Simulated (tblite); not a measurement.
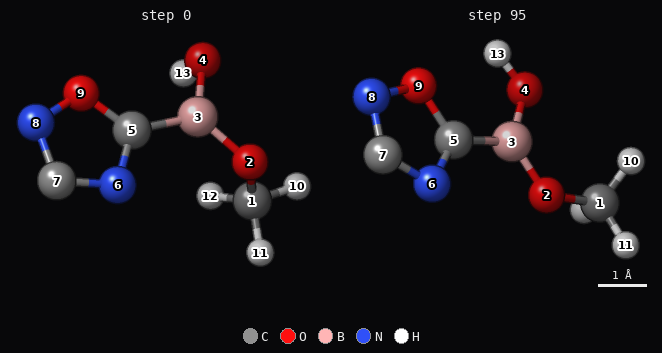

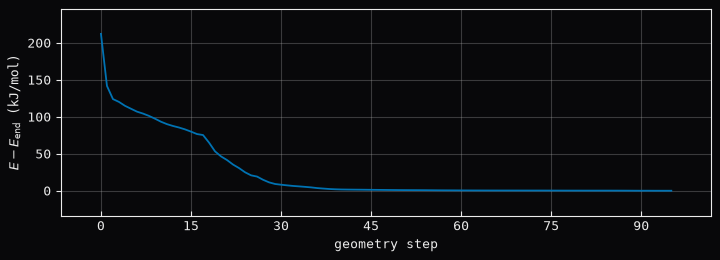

First and last geometry of a relaxation of C$_{3}$H$_{4}$BN$_{2}$O$_{3}$ (multiplicity 2), with the history of the run. A ball-and-stick model, seen at a tilt.

Computed with GFN2-xTB geometry optimisation, gas phase (tblite). 

What do the curves and the structures tell?

Answer. It converged. The largest move after the best rigid fit is that of O2, 1.09 Å. By element the largest moves are O 1.09 Å, H 1.07 Å, B 0.73 Å, N 0.63 Å, C 0.61 Å. Among the contacts that change: B3–O4 1.474 → 1.351 Å, O2–B3 1.445 → 1.331 Å, N8–O9 1.304 → 1.384 Å, O4–H13 1.026 → 0.957 Å. Bond angles that change, for instance: N6–C7–N8 105.2° → 116.3°, B3–O4–H13 106.5° → 117.0°, B3–C5–O9 129.0° → 118.6°. Among other motions, torsion angles change about B3–O4 by about 85°, O2–B3 by about 80°, C1–O2 by about 65°. After 95 geometry steps the energy has fallen by 212.2 kJ/mol. The run took 0.46 s on 1 thread of Arm Neoverse V2, on a shared host.

```csv
step,"E − E(0), kJ/mol"
0,0.00
1,-70.45
2,-88.25
3,-92.09
4,-97.35
5,-101.32
6,-105.23
7,-107.83
8,-111.00
9,-114.77
10,-118.88
14,-129.23
19,-158.97
23,-181.61
28,-200.89
32,-205.75
37,-209.27
41,-210.65
46,-211.07
50,-211.35
55,-211.57
59,-211.76
64,-211.89
68,-211.93
73,-211.96
77,-212.03
82,-212.06
86,-212.08
91,-212.18
95,-212.23
```
